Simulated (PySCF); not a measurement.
## C₃H₉Cl₃Si₂: one change and its effect

System: C₃H₉Cl₃Si₂.
Method of run A: GIAO PBE0/STO-3G NMR shielding, non-relativistic, gas phase (PySCF 2.14.0).

The geometry comes from this level: PBE0-D3(BJ)/def2-SVP. Text and figures count atoms from 1; the logs count them from 0 in places.

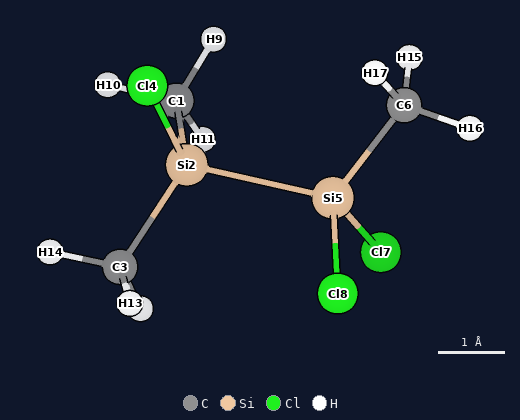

**Figure 1.** The input geometry (ball-and-stick view, seen at a tilt; atoms are numbered from 1 in the order of the input). Bond lengths as drawn: Cl–Si 2.08 to 2.10 Å, C–H 1.10 Å, C–Si 1.86 to 1.87 Å and Si–Si 2.33 Å.

### Input, run A
```
{"job": {"kind": "nmr", "xc": "PBE0", "basis": "STO-3G", "pop": true}, "charge": 0, "multiplicity": 1}
C     -1.526793     1.494312    -0.172532
Si    -0.848849    -0.193028     0.260705
C     -1.776793    -1.585796    -0.563536
Cl    -0.944195    -0.438280     2.339399
Si     1.420411    -0.319103    -0.264071
C      2.579169     0.660749     0.809217
Cl     1.575473     0.340983    -2.237587
Cl     1.996276    -2.315224    -0.216306
H     -0.994802     2.286424     0.375227
H     -2.597490     1.562496     0.074626
H     -1.400621     1.674517    -1.251945
H     -1.731580    -1.461630    -1.657343
H     -1.323024    -2.553968    -0.306159
H     -2.832967    -1.593945    -0.253166
H      2.377460     1.737172     0.699380
H      3.627380     0.464726     0.539174
H      2.419839     0.376629     1.860922
```

The first line tells a small driver script what to run in PySCF; the rest is the geometry in Å.

Hardware: 1 CPU thread, shared host.

### Output (run A)
```
coarse grid: 16960 points
cycle   1  E = -2055.6286549642  dE = -6.645e-01  |g| = 5.001e-01  |ddm| = 4.773e+00
cycle   2  E = -2055.6626013116  dE = -3.395e-02  |g| = 4.613e-01  |ddm| = 1.906e+00
cycle   3  E = -2055.7466377280  dE = -8.404e-02  |g| = 1.341e-02  |ddm| = 8.691e-01
cycle   4  E = -2055.7467195246  dE = -8.180e-05  |g| = 4.904e-03  |ddm| = 3.882e-02
cycle   5  E = -2055.7467288813  dE = -9.357e-06  |g| = 1.485e-03  |ddm| = 1.231e-02
final grid: 141064 points
cycle   6  E = -2055.6537186764  dE = -5.292e-06  |g| = 4.556e-03  |ddm| = 1.469e-02
cycle   7  E = -2055.6537198372  dE = -1.161e-06  |g| = 4.169e-03  |ddm| = 1.233e-02
cycle   8  E = -2055.6537253541  dE = -5.517e-06  |g| = 4.818e-05  |ddm| = 5.895e-03
cycle   9  E = -2055.6537253549  dE = -7.722e-10  |g| = 2.036e-05  |ddm| = 1.310e-04
converged SCF energy = -2055.6537253549

GIAO shielding tensors (ppm)
atom      isotropic    diamagn.    paramagn.     s11        s22        s33       span
  0 C      233.065     247.289     -14.224    230.340    232.912    235.943      5.603
  1 Si     496.280     871.527    -375.247    447.485    496.996    544.360     96.874
  2 C      233.632     246.524     -12.892    229.875    233.356    237.665      7.790
  3 Cl    1174.835    1131.669      43.165   1080.016   1220.207   1224.281    144.265
  4 Si     471.963     870.487    -398.524    432.806    482.295    500.788     67.982
  5 C      231.537     246.526     -14.989    230.031    230.653    233.928      3.897
  6 Cl    1138.599    1131.452       7.147   1057.710   1136.867   1221.220    163.510
  7 Cl    1142.615    1130.638      11.977   1056.748   1141.616   1229.482    172.734
  8 H       31.996      31.528       0.468     26.476     29.635     39.876     13.400
  9 H       31.845      29.720       2.125     25.700     28.512     41.323     15.623
 10 H       32.009      31.366       0.642     25.594     30.364     40.068     14.474
 11 H       32.022      30.710       1.312     26.100     29.731     40.235     14.135
 12 H       31.647      30.242       1.404     25.452     30.334     39.155     13.703
 13 H       31.866      29.205       2.661     25.634     28.507     41.456     15.822
 14 H       31.870      30.753       1.117     26.220     29.163     40.227     14.007
 15 H       31.486      28.295       3.191     25.330     28.481     40.646     15.316
 16 H       31.613      30.318       1.296     25.358     29.938     39.544     14.185
```

Run B used a changed input.

### The two runs side by side

| quantity | run A | run B |
| --- | --- | --- |
| outcome | converged | converged |
| total energy (hartree) | −2055.653725 | −2078.588542 |
| HOMO (eV) | −6.08 | −7.72 |
| LUMO (eV) | 2.67 | −0.23 |
| dipole moment (D) | 2.62 | 2.13 |
| shielding of C1 (ppm) | 233.1 | 192.7 |
| shielding of Si2 (ppm) | 496.3 | 378.5 |
| shielding of Cl4 (ppm) | 1174.8 | 982.1 |
| shielding of Si5 (ppm) | 472.0 | 347.2 |
| shielding of C6 (ppm) | 231.5 | 188.2 |
| shielding of Cl7 (ppm) | 1138.6 | 902.2 |
| shielding of Cl8 (ppm) | 1142.6 | 908.0 |
| SCF iterations | 9 | 12 |
| basis functions | 69 | 150 |
| wall time (shared host) | 6.7 s | 20 s |

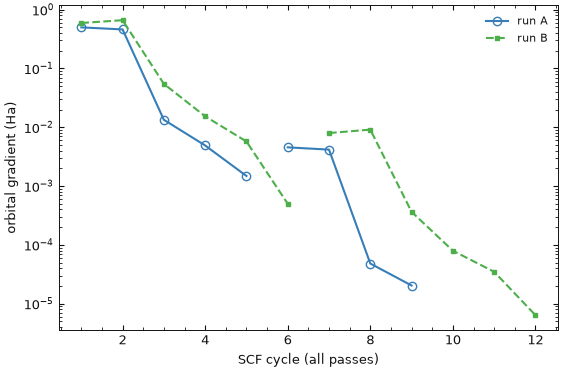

**Figure 2.** Convergence of the two runs: orbital gradient against the SCF cycle. A break in a curve parts two SCF passes (coarse and final grid). Run A takes 9 cycles in all, and run B takes 12.

What was changed in the input?

The change (lines with − go, lines with + come):
```diff
-"basis": "STO-3G"
+"basis": "6-31G*"
```

The total energy of run B is 14391.8 kcal/mol lower, which measures the change of settings and not a stability. The HOMO goes from −6.08 to −7.72 eV. The LUMO goes from 2.67 to −0.23 eV. The dipole moment goes from 2.62 to 2.13 D. Of all shieldings, the largest change is that of Cl7, by −236.4 ppm. The SCF takes 12 iterations against 9. The basis functions go from 69 to 150.

### Output (run B)
```
coarse grid: 16960 points
cycle   1  E = -2078.5807384624  dE =  5.271e-01  |g| = 5.939e-01  |ddm| = 3.664e+00
cycle   2  E = -2078.5550529536  dE =  2.569e-02  |g| = 6.622e-01  |ddm| = 1.439e+00
cycle   3  E = -2078.6795210780  dE = -1.245e-01  |g| = 5.471e-02  |ddm| = 8.177e-01
cycle   4  E = -2078.6804017057  dE = -8.806e-04  |g| = 1.536e-02  |ddm| = 9.779e-02
cycle   5  E = -2078.6804631550  dE = -6.145e-05  |g| = 5.738e-03  |ddm| = 2.701e-02
cycle   6  E = -2078.6804730831  dE = -9.928e-06  |g| = 5.000e-04  |ddm| = 8.382e-03
final grid: 141064 points
cycle   7  E = -2078.5885248590  dE = -1.723e-05  |g| = 7.975e-03  |ddm| = 2.118e-02
cycle   8  E = -2078.5885201412  dE =  4.718e-06  |g| = 9.117e-03  |ddm| = 1.510e-02
cycle   9  E = -2078.5885418924  dE = -2.175e-05  |g| = 3.643e-04  |ddm| = 8.057e-03
cycle  10  E = -2078.5885419333  dE = -4.098e-08  |g| = 7.948e-05  |ddm| = 7.111e-04
cycle  11  E = -2078.5885419349  dE = -1.571e-09  |g| = 3.484e-05  |ddm| = 1.428e-04
cycle  12  E = -2078.5885419353  dE = -3.661e-10  |g| = 6.374e-06  |ddm| = 5.406e-05
converged SCF energy = -2078.5885419353

GIAO shielding tensors (ppm)
atom      isotropic    diamagn.    paramagn.     s11        s22        s33       span
  0 C      192.724     253.363     -60.640    184.116    194.784    199.271     15.155
  1 Si     378.533     880.398    -501.865    332.033    392.113    411.452     79.418
  2 C      193.570     252.971     -59.401    185.467    194.847    200.395     14.928
  3 Cl     982.067    1149.441    -167.374    939.300    983.841   1023.060     83.759
  4 Si     347.199     878.725    -531.526    330.390    343.633    367.575     37.185
  5 C      188.195     253.267     -65.071    177.747    187.488    199.351     21.604
  6 Cl     902.244    1149.216    -246.972    773.505    937.405    995.821    222.317
  7 Cl     908.018    1148.556    -240.538    790.203    938.695    995.157    204.954
  8 H       31.669      30.847       0.823     27.490     30.049     37.469      9.979
  9 H       31.515      29.452       2.063     27.121     28.976     38.450     11.329
 10 H       31.690      30.806       0.884     26.809     30.573     37.687     10.878
 11 H       31.780      30.325       1.456     27.309     30.067     37.965     10.657
 12 H       31.220      29.981       1.239     26.352     30.598     36.710     10.358
 13 H       31.595      29.081       2.513     27.131     28.993     38.660     11.529
 14 H       31.675      30.289       1.386     27.543     29.751     37.730     10.187
 15 H       31.243      27.972       3.271     26.912     28.976     37.843     10.932
 16 H       31.234      29.921       1.313     26.572     30.362     36.768     10.196
```
